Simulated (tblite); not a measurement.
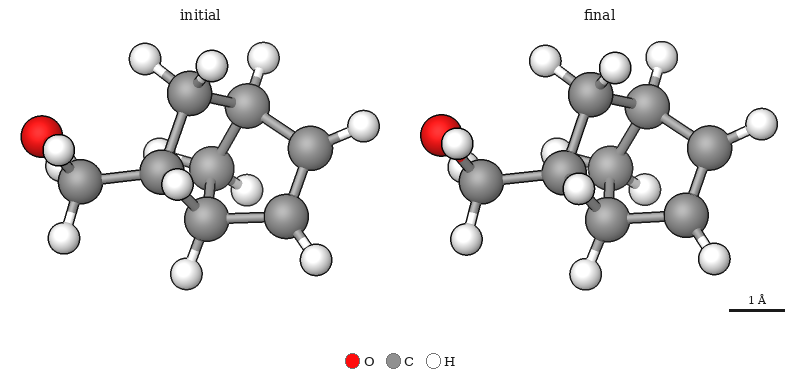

The structure of C₈H₁₂O before (left) and after (right) a relaxation, at one scale.

Style: ball-and-stick. Shown at a tilt.

All numbers below come from GFN2-xTB geometry optimisation, gas phase (tblite). 

Q: Describe what moved and what it gained.

A: After 49 geometry steps the energy has fallen by 9.81 kJ/mol. The largest move after the best rigid fit is that of an H atom, 0.13 Å. Largest moves by element: H 0.13 Å, O 0.08 Å, C 0.04 Å. Among the contacts that change: C–O 1.436 → 1.408 Å, C–C 1.510 → 1.531 Å, C–C 1.345 → 1.326 Å, C–C 1.560 → 1.543 Å. Among the angles between lasting bonds that change: C–C–H 108.1° → 111.1°, C–C–C 107.7° → 104.9°, C–C–H 116.9° → 114.1°. The run took 0.35 s on 1 thread of Arm Neoverse V1, with other jobs on the host.
